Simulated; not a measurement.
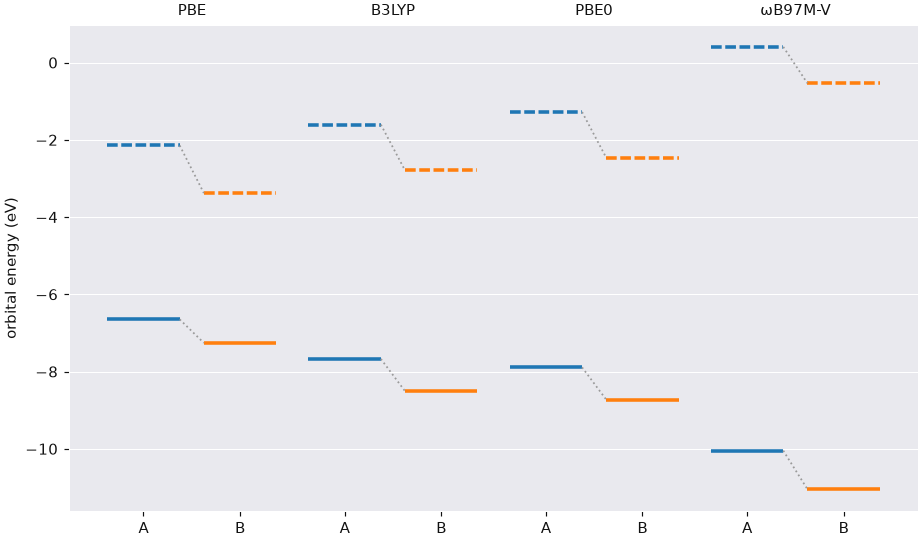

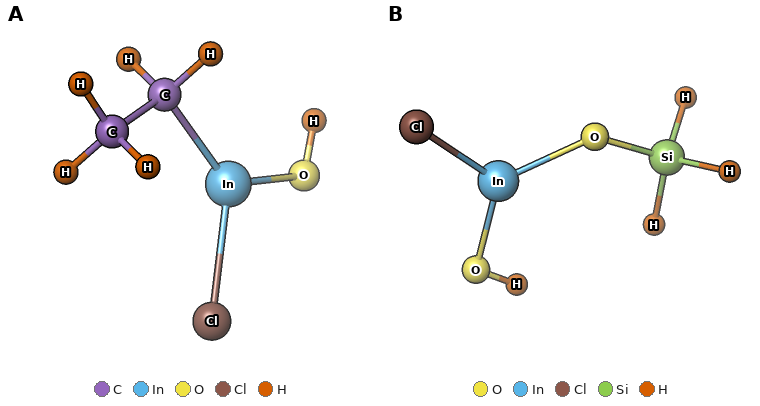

One change: A, C₂H₆ClInO (SMILES C[CH2][In]([OH])[Cl]), becomes B, InSiH₄O₂Cl (SMILES [OH][In]([Cl])[O][SiH3]). C₂H₅ on In is replaced by SiH₃O (bound through O). HOMO (solid) and LUMO (dashed) computed in def2-TZVPP at PBE0-D4/def2-TZVP geometries, both minima by their frequencies, gas phase. Empty levels above zero depend strongly on the basis.

Question: What does the change do to HOMO and LUMO?

Answer: PBE: the HOMO falls by 0.61 eV, the LUMO falls by 1.23 eV, and the separation goes from 4.50 to 3.88 eV. B3LYP: the HOMO falls by 0.83 eV, the LUMO falls by 1.19 eV, and the separation goes from 6.07 to 5.72 eV. PBE0: the HOMO falls by 0.84 eV, the LUMO falls by 1.18 eV, and the separation goes from 6.61 to 6.26 eV. ωB97M-V: the HOMO falls by 1.00 eV, the LUMO falls by 0.94 eV, and the separation goes from 10.45 to 10.51 eV.

Question: Do the functionals agree on the effect?

Answer: They agree on the direction for both levels; the HOMO shift lies between −1.00 and −0.61 eV and the LUMO shift between −1.23 and −0.94 eV, while the separations themselves differ by up to 6.6 eV between functionals.

Note: core potentials past krypton; spin-orbit coupling is left out, and with In it can shift these values; one conformer of each flexible molecule.
